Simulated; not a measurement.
# CHAl (triplet): trial inputs and their diagnosis

2 inputs are run for CHAl (triplet) as typed; the log has to tell whether the result can be used and what must change.

Computed with an electronic-structure code, Gaussian basis. Level: the settings change from run to run.

## Step 1: The system

The geometry is a PBE0/def2-TZVP stationary point (not a proven minimum).

3 atoms, charge 0, spin multiplicity 3.

Atoms are counted from 1 here; the program's logs count them from 0.

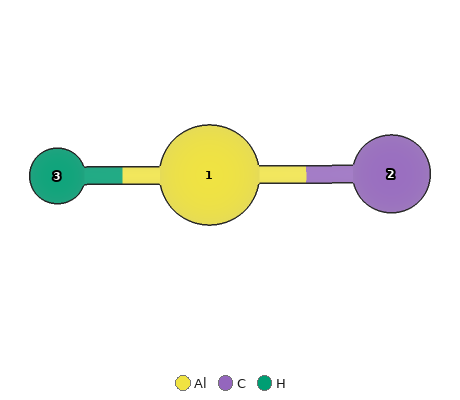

The geometry (aluminium yellow, carbon purple, hydrogen teal); atoms are numbered from 1 in the order of the file.

Coordinates:

```xyz
3
charge 0, multiplicity 3
Al    0.0000    0.0000    0.1051
C     0.0000    0.0000   -1.8111
H     0.0000    0.0000    1.7060
```

## Step 2: Try 1

The input, in.yaml:

```yaml
crystal:
  periodic: [false, false, false]
  atoms:
    - {symbol: Al, position_ang: [0.000000, 0.000000, 0.105100]}
    - {symbol: C, position_ang: [0.000000, 0.000000, -1.811100]}
    - {symbol: H, position_ang: [0.000000, 0.000000, 1.706000]}
basis:
  gaussian: {orbitals: 6-31G}
magnetization: {spin_polarized: false, initial_magnetization: 2}
correlation: {method: sc_nevpt2, electrons: outside_noble_gas, active_space: {window: {electrons: 4, orbitals: 4}, states: [{multiplicity: 3, weights: [1, 1]}], root: 5}}
```

Run with:

```
dft run in.yaml --threads 1 --pin off --events-out ev --progress --plain --max-ram 2393MiB
```

Log:

```text
Error: the active space averages no state 5, counted from zero
```

It took 0.03 s on 1 thread of Arm Neoverse V1, shared host.

What is wrong: The run was refused. The root asked for lies beyond the states averaged. To mend it, average more states or name a lower root.

## Step 3: Try 2

The input, in.yaml:

```yaml
crystal:
  periodic: [false, false, false]
  atoms:
    - {symbol: Al, position_ang: [0.000000, 0.000000, 0.105100]}
    - {symbol: C, position_ang: [0.000000, 0.000000, -1.811100]}
    - {symbol: H, position_ang: [0.000000, 0.000000, 1.706000]}
basis:
  gaussian: {orbitals: def2-SVPD}
magnetization: {spin_polarized: true, initial_magnetization: 3}
hamiltonian: {xc: {name: PBE}}
correlation: {method: bccd_t, electrons: valence, diis_vectors: 2}
accuracy: high
scf: {lower_state_search: off}
```

Launched as before.

Log:

```text
Error: a molecule whose nuclei and cores have a total charge of 20 cannot have a net charge of 0 together with 3 unpaired electrons
```

Wall time 0.03 s (1 thread of Arm Neoverse V1, shared host).

What is wrong: The run was refused. The number of unpaired electrons doesn't fit the electron count. Fix: make charge and initial_magnetization agree.

## Step 4: How the runs ended

| try | level | ended | cause | time |
| --- | --- | --- | --- | --- |
| 1 | NEVPT2(4,4)/6-31G | refused | the root asked for lies beyond the states averaged | 0.03 s |
| 2 | BCCD(T)/def2-SVPD | refused | the number of unpaired electrons doesn't fit the electron count | 0.03 s |

2 refused.
